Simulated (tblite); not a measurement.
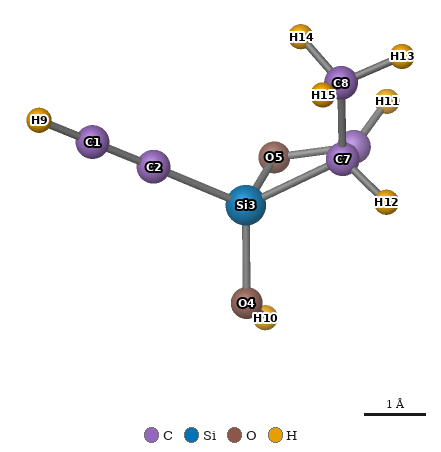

This is the input geometry for a relaxation of C₅H₇O₂Si (multiplicity 2). The picture is a ball-and-stick view, seen from a free direction.

Method: GFN2-xTB geometry optimisation, gas phase in tblite.

```xyz
15

C     3.1845   -0.3761    0.1870
C     2.0877    0.1471    0.2328
Si    0.4310    0.9373    0.3301
O     0.3351    2.2660    1.3174
O    -0.2487    1.3240   -1.1360
C    -1.4853    0.7355   -0.8622
C    -1.0669   -0.1454    0.2491
C    -0.8807   -1.5967   -0.1321
H     4.1442   -0.8303    0.1400
H    -0.1190    3.0205    0.9368
H    -2.1015    0.5316   -1.7238
H    -1.7326   -0.0472    1.1212
H    -1.8639   -2.0688   -0.3193
H    -0.2714   -1.7324   -1.0401
H    -0.4168   -2.1572    0.6771
```

Question: Predict the outcome.

Answer: The largest move after the best rigid fit is that of H11, 0.68 Å. By element the largest moves are H 0.68 Å, C 0.31 Å, O 0.27 Å, Si 0.13 Å. Among the contacts that change: Si3–C7 1.850 → 1.929 Å, Si3–O4 1.658 → 1.620 Å, Si3–O5 1.662 → 1.681 Å, C8–H13 1.107 → 1.089 Å. Among the angles between lasting bonds that change: O4–Si3–C7 116.6° → 126.1°, C2–Si3–O4 115.3° → 107.1°, O4–Si3–O5 108.4° → 114.3°. Among other motions, torsion angles change about Si3–O4 by about 25°. The energy falls by 0.348 eV in 80 geometry steps.

Final geometry:

```xyz
15

C     3.0535   -0.3196   -0.0616
C     2.0140    0.2525    0.1243
Si    0.3682    1.0553    0.3435
O     0.5479    2.2134    1.4624
O    -0.3368    1.5800   -1.0898
C    -1.3391    0.6137   -1.1098
C    -1.1419   -0.1324    0.1705
C    -0.9209   -1.6333    0.0338
H     3.9739   -0.8054   -0.2134
H    -0.0642    2.9442    1.5131
H    -1.6038    0.2170   -2.0724
H    -1.9617    0.0427    0.8754
H    -1.8231   -2.1203   -0.3334
H    -0.1101   -1.8351   -0.6627
H    -0.6604   -2.0648    0.9980
```

The end point in the same view:

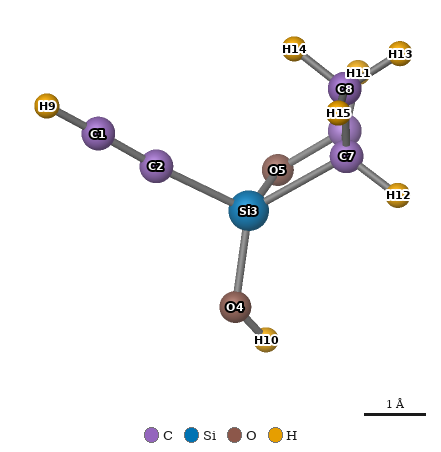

The GFN2-xTB geometry optimisation behind this (15 atoms in its input) needed 0.56 s of wall time on one thread of Arm Neoverse V1, with a peak memory of 0.18 GiB. The host was shared with other jobs, which can slow a run.
